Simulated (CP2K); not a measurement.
# Si2H4F2 (SMILES F[SiH2][SiH2]F) at AM1

Aim: the energy change on altering one bond length of Si2H4F2 at AM1, from 2 runs. 

The calculation is run with CP2K 2026.2.

4 further runs of the same task are left out: 4 set aside as unsound or not needed. Runs told in other sessions of the task aren't counted.

## 1. The structure to begin with

Si2H4F2: 8 atoms, total charge 0, spin state singlet. As SMILES, `F[SiH2][SiH2]F`. The coordinates come from a PBE0-D4/def2-TZVP relaxation. This is one conformer, not always the lowest.

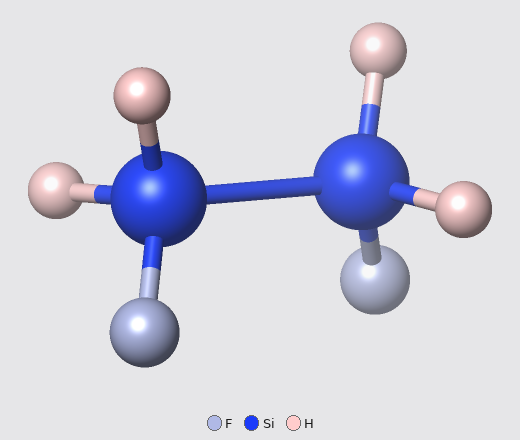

Viewed from a chosen angle; fluorine light blue, silicon blue, hydrogen pink.

## 2. A single-point energy at AM1

molecule.pdb reads:

```
HETATM    1 F    MOL A   1      -1.935   1.206  -0.274  1.00  0.00           F
HETATM    2 Si   MOL A   1      -0.358   1.128   0.012  1.00  0.00          SI
HETATM    3 Si   MOL A   1       0.359  -1.110   0.044  1.00  0.00          SI
HETATM    4 F    MOL A   1       0.281  -1.742  -1.429  1.00  0.00           F
HETATM    5 H    MOL A   1       0.340   1.914  -1.037  1.00  0.00           H
HETATM    6 H    MOL A   1      -0.100   1.744   1.342  1.00  0.00           H
HETATM    7 H    MOL A   1       1.775  -1.164   0.495  1.00  0.00           H
HETATM    8 H    MOL A   1      -0.477  -1.942   0.947  1.00  0.00           H
END
```

qs.inp reads:

```
&GLOBAL
 PROJECT qs
 RUN_TYPE ENERGY
 PRINT_LEVEL MEDIUM
&END GLOBAL

&FORCE_EVAL
 METHOD QUICKSTEP
 &DFT
  &QS
   METHOD AM1
   EPS_DEFAULT 1.0E-10
   &SE
    &COULOMB
     CUTOFF [angstrom] 50
     RC_RANGE [angstrom] 0
    &END COULOMB
    &EXCHANGE
     CUTOFF [angstrom] 50
     RC_RANGE [angstrom] 0
    &END EXCHANGE
   &END SE
  &END QS
  &POISSON
   PERIODIC NONE
   POISSON_SOLVER ANALYTIC
  &END POISSON
  &SCF
   SCF_GUESS ATOMIC
   EPS_SCF 1.0E-07
   MAX_SCF 150
   ADDED_MOS 4
   &DIAGONALIZATION
    ALGORITHM STANDARD
   &END DIAGONALIZATION
   &MIXING
    METHOD DIRECT_P_MIXING
    ALPHA 0.4
   &END MIXING
  &END SCF
  &PRINT
   &MOMENTS
    PERIODIC F
    REFERENCE COM
    MAX_MOMENT 1
   &END MOMENTS
   &MO ON
    ENERGIES T
    OCCUPATION_NUMBERS T
    NDIGITS 6
    &EACH
     QS_SCF 0
    &END EACH
    ADD_LAST NUMERIC
   &END MO
   &HIRSHFELD OFF
   &END HIRSHFELD
  &END PRINT
 &END DFT
 &SUBSYS
  &CELL
   ABC 15.7 15.9 14.8
   PERIODIC NONE
  &END CELL
  &TOPOLOGY
   COORD_FILE_NAME molecule.pdb
   COORD_FILE_FORMAT PDB
   CONN_FILE_FORMAT OFF
   &CENTER_COORDINATES
   &END CENTER_COORDINATES
  &END TOPOLOGY
 &END SUBSYS
&END FORCE_EVAL
```

On the command line:

```
OMP_NUM_THREADS=1 cp2k.psmp qs.inp > qs.out
```

The log of the run:

```text
CP2K| version string:                                       CP2K version 2026.2
[...]
 GLOBAL| Method name                                                        CP2K
[...]
 GLOBAL| Run type                                                         ENERGY
[...]
                             - Atoms:                                          8
[...]
                             - Spherical basis functions:                     20
[...]
 Number of electrons:                                                         26
[...]
     1 P_Mix/Diag. 0.40E+00    0.0     0.80554207       -40.1113272549 -4.01E+01
[...]
    18 DIIS/Diag.  0.33E-07    0.0     0.00000003       -43.9141399057 -1.07E-13
  *** SCF run converged in    18 steps ***
  Core-core repulsion energy [eV]:                           1378.36749816237239
  Core Hamiltonian energy [eV]:                             -1981.89308387484994
  Two-electron integral energy [eV]:                        -1182.87786398177082
  Electronic energy [eV]:                                   -2573.33201586573523
  Total energy [eV]:                                        -1194.96451770336307
  Atomic reference energy [eV]:                              1188.24654902087104
  Heat of formation [kcal/mol]:                              -154.92005041009642
[...]
 SE_DIPOLE| Moment [Debye]         -1.42469609      -0.47478489      -1.51282485
 SE_DIPOLE| Derivative [a.u.]       0.00000000       0.00000000       0.00000000
 ENERGY| Total FORCE_EVAL ( QS ) energy [hartree]            -43.914139905657500
[...]
```

It took 0.97 s on 1 thread of Intel Xeon Platinum 8259CL at 2.50GHz (Skylake/Cascade Lake), shared host; peak memory 0.19 GiB.

## 3. The distorted shape at the same level

molecule.pdb reads:

```
HETATM    1 F    MOL A   1      -1.809   1.331  -0.410  1.00  0.00           F
HETATM    2 Si   MOL A   1      -0.232   1.253  -0.123  1.00  0.00          SI
HETATM    3 Si   MOL A   1       0.484  -0.985  -0.091  1.00  0.00          SI
HETATM    4 F    MOL A   1       0.406  -1.617  -1.564  1.00  0.00           F
HETATM    5 H    MOL A   1       0.465   2.039  -1.172  1.00  0.00           H
HETATM    6 H    MOL A   1       0.026   1.869   1.206  1.00  0.00           H
HETATM    7 H    MOL A   1       1.900  -1.039   0.360  1.00  0.00           H
HETATM    8 H    MOL A   1      -0.477  -1.942   0.947  1.00  0.00           H
END
```

run.inp reads:

```
&GLOBAL
    PROJECT_NAME run
    RUN_TYPE ENERGY
    PRINT_LEVEL MEDIUM
&END GLOBAL

&FORCE_EVAL
    METHOD Quickstep
    &DFT
        CHARGE 0
        MULTIPLICITY 1
        &QS
            METHOD AM1
            EPS_DEFAULT 1.0E-10
            &SE
                &COULOMB
                    CUTOFF [angstrom] 50
                    RC_RANGE [angstrom] 0
                &END COULOMB
                &EXCHANGE
                    CUTOFF [angstrom] 50
                    RC_RANGE [angstrom] 0
                &END EXCHANGE
            &END SE
        &END QS
        ! no periodic images
        &POISSON
            PERIODIC NONE
            POISSON_SOLVER ANALYTIC
        &END POISSON
        &SCF
            SCF_GUESS ATOMIC
            EPS_SCF 1.0E-07
            MAX_SCF 150
            ADDED_MOS 4
            &DIAGONALIZATION
                ALGORITHM STANDARD
            &END DIAGONALIZATION
            &MIXING
                METHOD DIRECT_P_MIXING
                ALPHA 0.4
            &END MIXING
        &END SCF
        ! extra output
        &PRINT
            &MOMENTS
                PERIODIC F
                REFERENCE COM
                MAX_MOMENT 1
            &END MOMENTS
            &MO ON
                ENERGIES T
                OCCUPATION_NUMBERS T
                NDIGITS 6
                &EACH
                    QS_SCF 0
                &END EACH
                ADD_LAST NUMERIC
            &END MO
            &HIRSHFELD OFF
            &END HIRSHFELD
        &END PRINT
    &END DFT
    &SUBSYS
        &CELL
            ABC [angstrom] 15.7 16 14.8
            PERIODIC NONE
        &END CELL
        &TOPOLOGY
            COORD_FILE_NAME molecule.pdb
            COORD_FILE_FORMAT PDB
            CONN_FILE_FORMAT OFF
            &CENTER_COORDINATES
            &END CENTER_COORDINATES
        &END TOPOLOGY
    &END SUBSYS
&END FORCE_EVAL
```

On the command line:

```
OMP_NUM_THREADS=1 cp2k.psmp run.inp > run.out
```

The log of the run:

```text
CP2K| version string:                                       CP2K version 2026.2
[...]
 GLOBAL| Method name                                                        CP2K
[...]
 GLOBAL| Run type                                                         ENERGY
[...]
                             - Atoms:                                          8
[...]
                             - Spherical basis functions:                     20
[...]
 Number of electrons:                                                         26
[...]
     1 P_Mix/Diag. 0.40E+00    0.0     0.79307748       -40.1404266127 -4.01E+01
[...]
    23 DIIS/Diag.  0.27E-07    0.0     0.00000003       -43.8996329489 -2.84E-14
  *** SCF run converged in    23 steps ***
  Core-core repulsion energy [eV]:                           1371.14464645519752
  Core Hamiltonian energy [eV]:                             -1982.09276782972074
  Two-electron integral energy [eV]:                        -1167.24328392083521
  Electronic energy [eV]:                                   -2565.71440979013869
  Total energy [eV]:                                        -1194.56976333494094
  Atomic reference energy [eV]:                              1188.24654902087104
  Heat of formation [kcal/mol]:                              -145.81679769399844
[...]
 SE_DIPOLE| Moment [Debye]         -1.37093616      -0.50494047      -1.54065889
 SE_DIPOLE| Derivative [a.u.]       0.00000000       0.00000000       0.00000000
 ENERGY| Total FORCE_EVAL ( QS ) energy [hartree]            -43.899632948918253
[...]
```

Wall time 0.99 s (1 thread of Intel Xeon Platinum 8259CL at 2.50GHz (Skylake/Cascade Lake), shared host); peak memory 0.19 GiB.

## 4. Outcome

Level: AM1.

| quantity | value |
| --- | --- |
| first shape: total energy | -43.91414 Eh |
| first shape: dipole moment | 2.13 D |
| first shape: HOMO energy | -10.18 eV |
| first shape: LUMO energy | -1.50 eV |
| first shape: HOMO–LUMO gap | 8.68 eV |
| first shape: heat of formation | -154.9 kcal/mol |
| distorted shape: total energy | -43.89963 Eh |
| distorted shape: dipole moment | 2.12 D |
| distorted shape: HOMO energy | -10.17 eV |
| distorted shape: LUMO energy | -1.50 eV |
| distorted shape: HOMO–LUMO gap | 8.67 eV |
| distorted shape: heat of formation | -145.8 kcal/mol |
| energy change with the Si3–H8 bond stretched from 1.485 to 1.708 Å | 0.395 eV |

**Reading.** With the Si3–H8 bond stretched from 1.485 to 1.708 Å the energy rises by 0.39 eV (38.1 kJ/mol). The first shape isn't relaxed at this level, so the change isn't measured from a minimum.
